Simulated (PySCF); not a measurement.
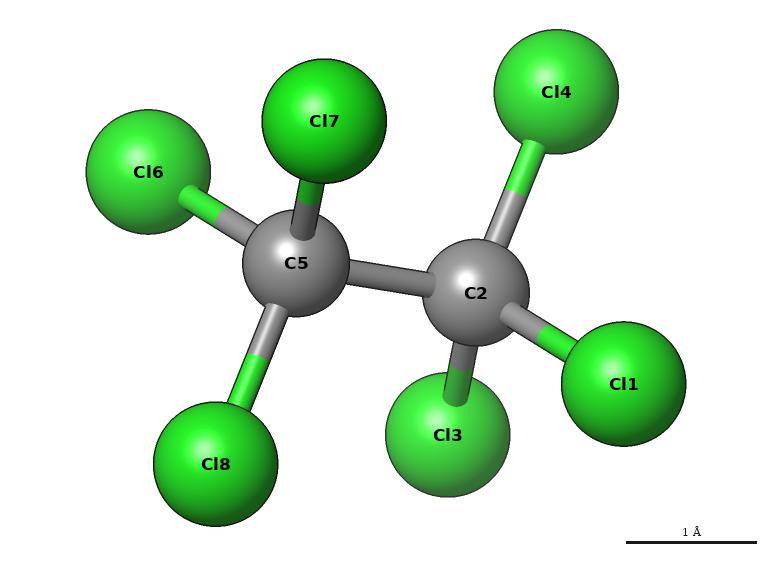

The view is orthographic, and the bar gives the scale. The geometry was computed by an optimisation with PBE0-D3(BJ)/def2-SVP. No frequency run is at hand to confirm it as a minimum.

Reconstruct the coordinates (Å) as seen: x to the right, y up, z towards the viewer, origin at the mean of the atomic positions.

```xyz
8
C2Cl6
Cl   1.83  -0.82   0.79
C    0.69  -0.11  -0.36
Cl   0.48  -1.21  -1.72
Cl   1.32   1.44  -0.93
C   -0.69   0.11   0.36
Cl  -1.83   0.82  -0.79
Cl  -0.48   1.21   1.72
Cl  -1.32  -1.44   0.93
```

The PBE0-D3(BJ)/def2-SVP geometry optimisation behind this (8 atoms in its input) took 54 s of wall time on one thread (processor not recorded).
